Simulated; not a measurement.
Si2H3ClF: geometry relaxation

System: Si2H3ClF, multiplicity 2.
Method: r2SCAN/def2-SVP, UKS.

Figures and captions count atoms from 1; the log counts them from 0 in places.

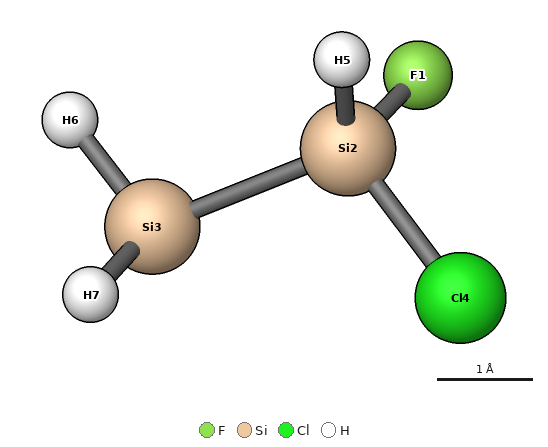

The structure as given in the input (ball-and-stick view, seen at a tilt; atoms are numbered from 1 in the order of the input). Bond lengths as drawn: Cl–Si 2.05 Å, F–Si 1.60 Å, H–Si 1.48 to 1.49 Å and Si–Si 2.34 Å.

## Key numbers

- outcome: converged
- total energy: −1140.358979 hartree
- basis functions: 83
- largest force: 0.003 eV/Å
- ⟨S²⟩: 0.756
- SCF solution under orbital rotations: stable
- dipole moment: 1.66 D
- hardware: 1 thread of Arm Neoverse V2, 24 GiB of memory available, shared host
- wall time: 1.8 min
- peak memory: 0.19 GiB

## Input file
```yaml
crystal:
  periodic: [false, false, false]
  atoms:
    - {symbol: F, position_ang: [-1.329000, 1.796800, 0.161200]}
    - {symbol: Si, position_ang: [-0.382900, 0.812800, -0.667700]}
    - {symbol: Si, position_ang: [0.539000, -0.793000, 0.761300]}
    - {symbol: Cl, position_ang: [-1.534100, -0.130100, -2.075900]}
    - {symbol: H, position_ang: [0.596600, 1.655400, -1.392300]}
    - {symbol: H, position_ang: [1.355700, -0.131100, 1.812300]}
    - {symbol: H, position_ang: [1.403500, -1.693800, -0.044400]}
basis:
  gaussian: {orbitals: def2-SVP}
relax: {}
magnetization: {spin_polarized: true, initial_magnetization: 1}
hamiltonian: {xc: r2scan}
```

Launched with:
```bash
dft run in.yaml --threads 1 --pin off --max-ram 3480MiB --events-out events.jsonl --progress --plain --runs-dir runs
```

## Log
```
The last accepted step is kept in runs//last_step.txt (removed where the run ends without a failure and the disk answers)
Functional definition: r2SCAN
  name "r2SCAN"
  parameter k0 = 0.174
  parameter k1 = 0.065
  parameter a1 = 4.9479
  exchange = r2scan_x(k0 = k0, k1 = k1, a1 = a1)
  correlation = r2scan_c
909 factors; their error is unknown
mean field evaluation 1: about -31029.1756 eV, gradient 2.1e1 eV
mean field evaluation 2: about -31026.5316 eV, gradient 3.7e1 eV
mean field evaluation 4: about -31030.7795 eV, gradient 7.5e-1 eV
mean field evaluation 8: about -31030.7843 eV, gradient 3.3e-2 eV
mean field evaluation 16: about -31030.7017 eV, gradient 4.9e-5 eV
mean field -31030.70168427 eV, -1140.3572535318 hartree, gradient 5.0e-5 eV, S^2 0.755441; 0 other end points of the search recorded, 0 dependent functions left out
the calculation of the forces begins
reference -31030.70169419 eV, -1140.3572538965 hartree; 29, 28 occupied and 54, 55 virtual orbitals, 909 factors
relax step   1: F+E_penalty+E_count = -31030.70168427 eV  Δ(F+E_penalty+E_count) = +0.000e0 eV  max|allowed force component| = 6.212e-1 eV/Å  Δτ_max = 0.0000 Å  (30 SCF iters, accepted)
these checks for a lower state are left out or cut short: starts, cluster_reference, orbital_swaps, neighbouring_geometries, increment
909 factors; their error is unknown
mean field -31030.72938430 eV, -1140.3582714893 hartree, gradient 2.0e-5 eV, S^2 0.756148; 0 other end points of the search recorded, 0 dependent functions left out
the calculation of the forces begins
reference -31030.72939421 eV, -1140.3582718535 hartree; 29, 28 occupied and 54, 55 virtual orbitals, 909 factors
relax step   2: F+E_penalty+E_count = -31030.72938430 eV  Δ(F+E_penalty+E_count) = -2.770e-2 eV  max|allowed force component| = 4.656e-1 eV/Å  Δτ_max = 0.0708 Å  (32 SCF iters, accepted)
these checks for a lower state are left out or cut short: starts, cluster_reference, orbital_swaps, neighbouring_geometries, increment
909 factors; their error is unknown
mean field -31030.74246998 eV, -1140.3587523791 hartree, gradient 1.4e-5 eV, S^2 0.756063; 0 other end points of the search recorded, 0 dependent functions left out
the calculation of the forces begins
reference -31030.74247988 eV, -1140.3587527429 hartree; 29, 28 occupied and 54, 55 virtual orbitals, 909 factors
relax step   3: F+E_penalty+E_count = -31030.74246998 eV  Δ(F+E_penalty+E_count) = -1.309e-2 eV  max|allowed force component| = 1.864e-1 eV/Å  Δτ_max = 0.0492 Å  (34 SCF iters, accepted)
these checks for a lower state are left out or cut short: starts, cluster_reference, orbital_swaps, neighbouring_geometries, increment
909 factors; their error is unknown
mean field evaluation 32: about -31030.8193 eV, gradient 1.1e0 eV
mean field -31030.74624584 eV, -1140.3588911393 hartree, gradient 1.1e-5 eV, S^2 0.756079; 0 other end points of the search recorded, 0 dependent functions left out
the calculation of the forces begins
reference -31030.74625573 eV, -1140.3588915030 hartree; 29, 28 occupied and 54, 55 virtual orbitals, 909 factors
relax step   4: F+E_penalty+E_count = -31030.74624584 eV  Δ(F+E_penalty+E_count) = -3.776e-3 eV  max|allowed force component| = 6.597e-2 eV/Å  Δτ_max = 0.0438 Å  (34 SCF iters, accepted)
these checks for a lower state are left out or cut short: starts, cluster_reference, orbital_swaps, neighbouring_geometries, increment
909 factors; their error is unknown
mean field -31030.74707492 eV, -1140.3589216076 hartree, gradient 9.5e-6 eV, S^2 0.756142; 0 other end points of the search recorded, 0 dependent functions left out
the calculation of the forces begins
reference -31030.74708482 eV, -1140.3589219715 hartree; 29, 28 occupied and 54, 55 virtual orbitals, 909 factors
relax step   5: F+E_penalty+E_count = -31030.74707492 eV  Δ(F+E_penalty+E_count) = -8.291e-4 eV  max|allowed force component| = 4.087e-2 eV/Å  Δτ_max = 0.0172 Å  (34 SCF iters, accepted)
these checks for a lower state are left out or cut short: starts, cluster_reference, orbital_swaps, neighbouring_geometries, increment
909 factors; their error is unknown
mean field -31030.74760486 eV, -1140.3589410824 hartree, gradient 9.7e-6 eV, S^2 0.756210; 0 other end points of the search recorded, 0 dependent functions left out
the calculation of the forces begins
reference -31030.74761478 eV, -1140.3589414470 hartree; 29, 28 occupied and 54, 55 virtual orbitals, 909 factors
relax step   6: F+E_penalty+E_count = -31030.74760486 eV  Δ(F+E_penalty+E_count) = -5.299e-4 eV  max|allowed force component| = 3.691e-2 eV/Å  Δτ_max = 0.0234 Å  (34 SCF iters, accepted)
these checks for a lower state are left out or cut short: starts, cluster_reference, orbital_swaps, neighbouring_geometries, increment
909 factors; their error is unknown
mean field -31030.74817274 eV, -1140.3589619518 hartree, gradient 9.5e-6 eV, S^2 0.756219; 0 other end points of the search recorded, 0 dependent functions left out
the calculation of the forces begins
reference -31030.74818269 eV, -1140.3589623171 hartree; 29, 28 occupied and 54, 55 virtual orbitals, 909 factors
relax step   7: F+E_penalty+E_count = -31030.74817274 eV  Δ(F+E_penalty+E_count) = -5.679e-4 eV  max|allowed force component| = 1.432e-2 eV/Å  Δτ_max = 0.0298 Å  (34 SCF iters, accepted)
these checks for a lower state are left out or cut short: starts, cluster_reference, orbital_swaps, neighbouring_geometries, increment
909 factors; their error is unknown
mean field evaluation 64: about -31030.7486 eV, gradient 2.5e-4 eV
mean field -31030.74856013 eV, -1140.3589761880 hartree, gradient 1.7e-5 eV, S^2 0.756250; 0 other end points of the search recorded, 0 dependent functions left out
the calculation of the forces begins
reference -31030.74857010 eV, -1140.3589765543 hartree; 29, 28 occupied and 54, 55 virtual orbitals, 909 factors
relax step   8: F+E_penalty+E_count = -31030.74856013 eV  Δ(F+E_penalty+E_count) = -3.874e-4 eV  max|allowed force component| = 3.186e-2 eV/Å  Δτ_max = 0.0528 Å  (33 SCF iters, accepted)
these checks for a lower state are left out or cut short: starts, cluster_reference, orbital_swaps, neighbouring_geometries, increment
909 factors; their error is unknown
mean field -31030.74862859 eV, -1140.3589787038 hartree, gradient 2.7e-5 eV, S^2 0.756251; 0 other end points of the search recorded, 0 dependent functions left out
the calculation of the forces begins
reference -31030.74863855 eV, -1140.3589790699 hartree; 29, 28 occupied and 54, 55 virtual orbitals, 909 factors
relax step   9: F+E_penalty+E_count = -31030.74862859 eV  Δ(F+E_penalty+E_count) = -6.846e-5 eV  max|allowed force component| = 1.350e-2 eV/Å  Δτ_max = 0.0063 Å  (27 SCF iters, accepted)
these checks for a lower state are left out or cut short: starts, cluster_reference, orbital_swaps, neighbouring_geometries, increment
909 factors; their error is unknown
mean field -31030.74855037 eV, -1140.3589758294 hartree, gradient 1.0e-5 eV, S^2 0.756265; 0 other end points of the search recorded, 0 dependent functions left out
the calculation of the forces begins
reference -31030.74856033 eV, -1140.3589761953 hartree; 29, 28 occupied and 54, 55 virtual orbitals, 909 factors
relax step  10: F+E_penalty+E_count = -31030.74855037 eV  Δ(F+E_penalty+E_count) = +7.822e-5 eV  max|allowed force component| = 1.684e-2 eV/Å  Δτ_max = 0.0069 Å  (28 SCF iters, rejected (line search))
these checks for a lower state are left out or cut short: starts, cluster_reference, orbital_swaps, neighbouring_geometries, increment
909 factors; their error is unknown
mean field -31030.74863854 eV, -1140.3589790693 hartree, gradient 1.9e-5 eV, S^2 0.756251; 0 other end points of the search recorded, 0 dependent functions left out
the calculation of the forces begins
reference -31030.74864850 eV, -1140.3589794354 hartree; 29, 28 occupied and 54, 55 virtual orbitals, 909 factors
relax step  11: F+E_penalty+E_count = -31030.74863854 eV  Δ(F+E_penalty+E_count) = -9.948e-6 eV  max|allowed force component| = 1.933e-3 eV/Å  Δτ_max = 0.0033 Å  (26 SCF iters, accepted)
909 factors; their error is unknown
mean field evaluation 96: about -31030.7486 eV, gradient 2.3e-2 eV
```

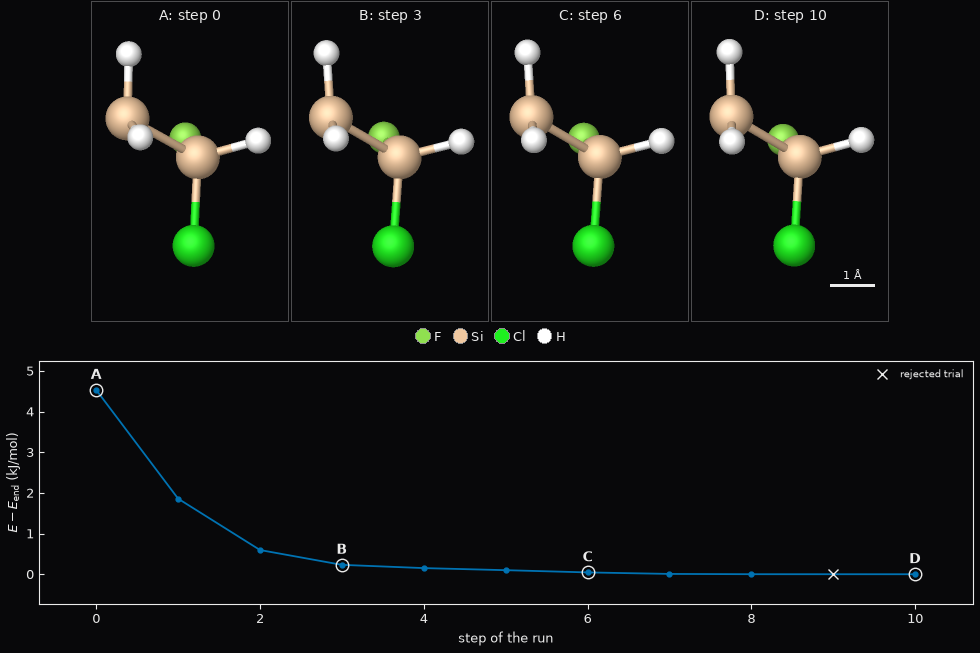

Frames of the relaxation (ball-and-stick view, seen at a tilt) above the curves, on which the letters mark them (the first geometry is step 0 here and step 1 in the log).

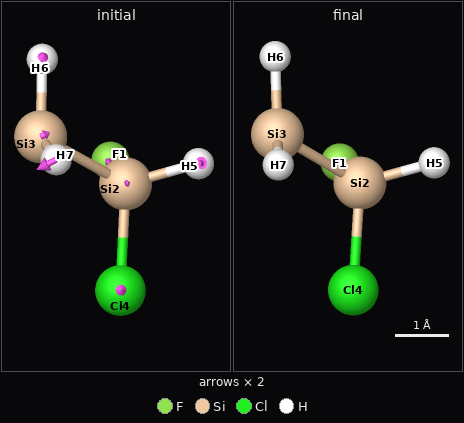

Before (left) and after (right) the relaxation, at one scale (ball-and-stick view, seen at a tilt). The pink arrows give the displacements, magnified 2 times. The energy falls by 4.53 kJ/mol in 10 geometry steps. The largest force component goes from 0.62 to 0.0019 eV/Å. The line search rejected the trial step at point 9 (counted from 0) and went back. The atom that moves furthest after the best rigid fit is H7 (0.21 Å). By element the largest moves are H 0.21 Å, Cl 0.11 Å, Si 0.10 Å, F 0.07 Å. Among the contacts that change: F1–Si2 1.597 → 1.624 Å, Si2–Si3 2.339 → 2.321 Å, Si2–Cl4 2.049 → 2.066 Å, Si3–H6 1.487 → 1.494 Å. Among the angles that change: Si2–Si3–H6 110.0° → 115.7°, Si2–Si3–H7 108.3° → 113.6°, Si3–Si2–H5 115.4° → 117.8°. (Atoms are counted from 1 in the order of the input.)

```
mean field -31030.74863854 eV, -1140.3589790693 hartree, gradient 1.9e-5 eV, S^2 0.756251; 1 other end points of the search recorded, 0 dependent functions left out
the calculation of the forces begins
reference -31030.74864850 eV, -1140.3589794354 hartree; 29, 28 occupied and 54, 55 virtual orbitals, 909 factors
Total energy: -31030.74864850 eV, -1140.3589794354 hartree
Atom 0 at    -1.391612     1.772459     0.176333 Å, force    -0.000667     0.000723     0.000271 eV/Å
Atom 1 at    -0.365657     0.854227    -0.685584 Å, force     0.000841    -0.001366     0.001933 eV/Å
Atom 2 at     0.594023    -0.712032     0.733620 Å, force    -0.001472     0.001829    -0.001650 eV/Å
Atom 3 at    -1.445720    -0.189832    -2.103948 Å, force    -0.000927    -0.000620    -0.001650 eV/Å
Atom 4 at     0.541396     1.790034    -1.402410 Å, force     0.000320     0.000614    -0.000514 eV/Å
Atom 5 at     1.457445    -0.157820     1.819102 Å, force     0.001359    -0.001042     0.000721 eV/Å
Atom 6 at     1.258925    -1.840036     0.017388 Å, force     0.000545    -0.000137     0.000888 eV/Å
Dipole moment:     0.328458    -0.076063     0.075972 e Å
```

## Trajectory as extended XYZ (Å, eV, eV/Å), 11 frames, from step=1 to step=11
```
7
Properties=species:S:1:pos:R:3:forces:R:3 step=1 energy=-31030.70168
F    -1.3290    1.7968    0.1612   -0.5652   0.6212   0.5495
Si   -0.3829    0.8128   -0.6677    0.5545  -0.5927  -0.1720
Si    0.5390   -0.7930    0.7613   -0.0689   0.3283  -0.2661
Cl   -1.5341   -0.1301   -2.0759   -0.1900  -0.1981  -0.2645
H     0.5966    1.6554   -1.3923    0.1259   0.0794  -0.0445
H     1.3557   -0.1311    1.8123    0.0746  -0.0066   0.2306
H     1.4035   -1.6938   -0.0444    0.0692  -0.2314  -0.0330
7
Properties=species:S:1:pos:R:3:forces:R:3 step=2 energy=-31030.72938
F    -1.3445    1.8133    0.1687   -0.3220   0.2650   0.2670
Si   -0.4069    0.8241   -0.6857    0.4656  -0.3558  -0.2463
Si    0.5813   -0.7464    0.7289    0.0158  -0.0495  -0.0106
Cl   -1.5628   -0.1341   -2.1094    0.0659   0.0311   0.1078
H     0.5946    1.6668   -1.3931   -0.0708   0.0588  -0.0764
H     1.3721   -0.1612    1.8598   -0.0720   0.0145  -0.0557
H     1.4150   -1.7455   -0.0147   -0.0824   0.0360   0.0142
7
Properties=species:S:1:pos:R:3:forces:R:3 step=3 energy=-31030.74247
F    -1.3438    1.7995    0.1848   -0.1125   0.1165   0.1122
Si   -0.3824    0.8327   -0.6859    0.1864  -0.1514  -0.1588
Si    0.5811   -0.7476    0.7249    0.0586   0.0072  -0.0076
Cl   -1.5384   -0.1465   -2.0935    0.0326   0.0052   0.0452
H     0.5777    1.7027   -1.4222   -0.0616   0.0169   0.0148
H     1.3614   -0.1557    1.8593   -0.0409  -0.0359  -0.0470
H     1.3931   -1.7679   -0.0130   -0.0625   0.0415   0.0412
7
Properties=species:S:1:pos:R:3:forces:R:3 step=4 energy=-31030.74625
F    -1.3398    1.7887    0.1972    0.0213   0.0049  -0.0236
Si   -0.3659    0.8407   -0.6936   -0.0025   0.0014  -0.0215
Si    0.5841   -0.7392    0.7188    0.0660   0.0048  -0.0030
Cl   -1.5204   -0.1622   -2.0847    0.0209   0.0074   0.0106
H     0.5604    1.7379   -1.4415   -0.0484  -0.0141   0.0360
H     1.3590   -0.1628    1.8620   -0.0192  -0.0277  -0.0268
H     1.3714   -1.7862   -0.0038   -0.0381   0.0233   0.0283
7
Properties=species:S:1:pos:R:3:forces:R:3 step=5 energy=-31030.74707
F    -1.3433    1.7903    0.1934    0.0364  -0.0246  -0.0221
Si   -0.3627    0.8441   -0.6936   -0.0409   0.0386  -0.0075
Si    0.5895   -0.7343    0.7176    0.0351   0.0033   0.0052
Cl   -1.5099   -0.1675   -2.0832    0.0099  -0.0082   0.0011
H     0.5492    1.7507   -1.4444   -0.0103  -0.0104   0.0270
H     1.3664   -0.1707    1.8635   -0.0062  -0.0100  -0.0123
H     1.3595   -1.7956    0.0011   -0.0240   0.0113   0.0085
7
Properties=species:S:1:pos:R:3:forces:R:3 step=6 energy=-31030.74761
F    -1.3479    1.7895    0.1904    0.0116  -0.0187  -0.0177
Si   -0.3614    0.8489   -0.6951   -0.0267   0.0115   0.0369
Si    0.5939   -0.7263    0.7162   -0.0055   0.0042   0.0032
Cl   -1.4958   -0.1808   -2.0812    0.0034   0.0043  -0.0121
H     0.5441    1.7647   -1.4382    0.0065   0.0007  -0.0102
H     1.3780   -0.1740    1.8604    0.0131   0.0027   0.0029
H     1.3380   -1.8049    0.0019   -0.0024  -0.0047  -0.0030
7
Properties=species:S:1:pos:R:3:forces:R:3 step=7 energy=-31030.74817
F    -1.3631    1.7858    0.1840   -0.0067  -0.0018   0.0063
Si   -0.3637    0.8504   -0.6903    0.0027   0.0034  -0.0143
Si    0.5935   -0.7224    0.7228   -0.0032   0.0054   0.0054
Cl   -1.4799   -0.1842   -2.0885    0.0076   0.0059   0.0011
H     0.5441    1.7717   -1.4262   -0.0046  -0.0103   0.0035
H     1.4047   -0.1691    1.8481    0.0067  -0.0007  -0.0015
H     1.3131   -1.8152    0.0046   -0.0025  -0.0020  -0.0005
7
Properties=species:S:1:pos:R:3:forces:R:3 step=8 energy=-31030.74856
F    -1.3883    1.7766    0.1760   -0.0073  -0.0002   0.0055
Si   -0.3656    0.8544   -0.6849    0.0052   0.0008  -0.0319
Si    0.5936   -0.7130    0.7327    0.0200  -0.0075   0.0086
Cl   -1.4490   -0.1924   -2.1009    0.0099   0.0129   0.0153
H     0.5416    1.7883   -1.4061   -0.0086  -0.0120   0.0079
H     1.4515   -0.1610    1.8255   -0.0110  -0.0095  -0.0183
H     1.2651   -1.8359    0.0121   -0.0081   0.0156   0.0129
7
Properties=species:S:1:pos:R:3:forces:R:3 step=9 energy=-31030.74863
F    -1.3905    1.7740    0.1761   -0.0038   0.0011   0.0033
Si   -0.3655    0.8545   -0.6854   -0.0006  -0.0031  -0.0135
Si    0.5937   -0.7122    0.7332    0.0089  -0.0037   0.0033
Cl   -1.4468   -0.1908   -2.1030    0.0048   0.0056   0.0066
H     0.5411    1.7898   -1.4039   -0.0012  -0.0032   0.0020
H     1.4557   -0.1596    1.8213   -0.0040  -0.0019  -0.0051
H     1.2612   -1.8387    0.0162   -0.0041   0.0054   0.0033
7
Properties=species:S:1:pos:R:3:forces:R:3 step=10 energy=-31030.74855 accepted=F
F    -1.3917    1.7696    0.1771   -0.0036   0.0029  -0.0036
Si   -0.3665    0.8527   -0.6873    0.0061   0.0044   0.0155
Si    0.5956   -0.7102    0.7354   -0.0114  -0.0077  -0.0168
Cl   -1.4477   -0.1867   -2.1084    0.0066  -0.0025   0.0092
H     0.5412    1.7895   -1.4021   -0.0005   0.0005  -0.0033
H     1.4607   -0.1578    1.8205   -0.0008   0.0054  -0.0039
H     1.2572   -1.8401    0.0194    0.0038  -0.0030   0.0030
7
Properties=species:S:1:pos:R:3:forces:R:3 step=11 energy=-31030.74864
F    -1.3916    1.7725    0.1763   -0.0007   0.0007   0.0003
Si   -0.3657    0.8542   -0.6856    0.0008  -0.0014   0.0019
Si    0.5940   -0.7120    0.7336   -0.0015   0.0018  -0.0016
Cl   -1.4457   -0.1898   -2.1039   -0.0009  -0.0006  -0.0016
H     0.5414    1.7900   -1.4024    0.0003   0.0006  -0.0005
H     1.4574   -0.1578    1.8191    0.0014  -0.0010   0.0007
H     1.2589   -1.8400    0.0174    0.0005  -0.0001   0.0009
```

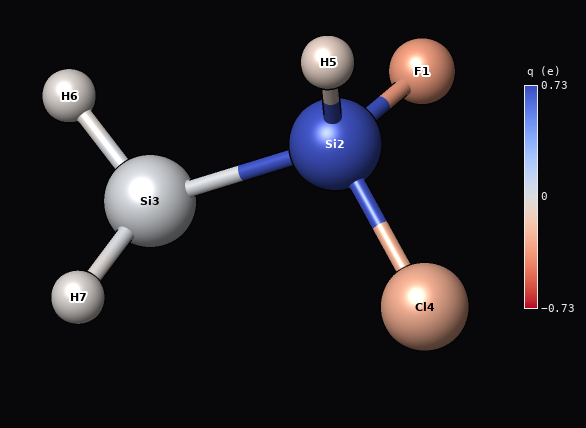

Mulliken charges, as the colour of each atom (ball-and-stick view, seen at a tilt; atoms are numbered from 1 in the order of the input). By element: F −0.33, Si +0.02 to +0.70, Cl −0.26 and H −0.08 to −0.02 e.
